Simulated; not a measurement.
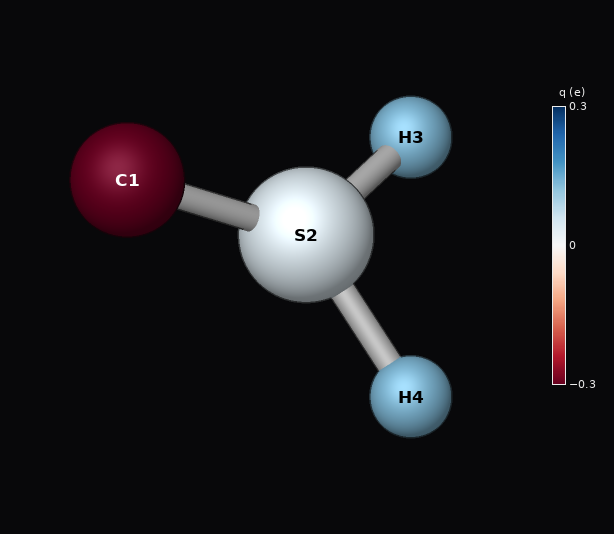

Atoms are coloured by their Mulliken charges. The geometry was computed by an optimisation with PBE0-D4/def2-TZVP. No frequency run is at hand to confirm it as a minimum. Method: RKS PBE0-D4/def2-TZVP.

List the Mulliken charges.

| atom | value (e) |
| --- | --- |
| C1 | −0.30 |
| S2 | 0.04 |
| H3 | 0.13 |
| H4 | 0.13 |

Mulliken values depend strongly on the basis set and can even reverse the polarity of a bond.

Timing: the PBE0-D4/def2-TZVP run behind this (4 atoms in its input) needed 3.1 s of wall time on 2 threads of Arm Neoverse V2. The host was shared, so the time is rough. The program was a development build.
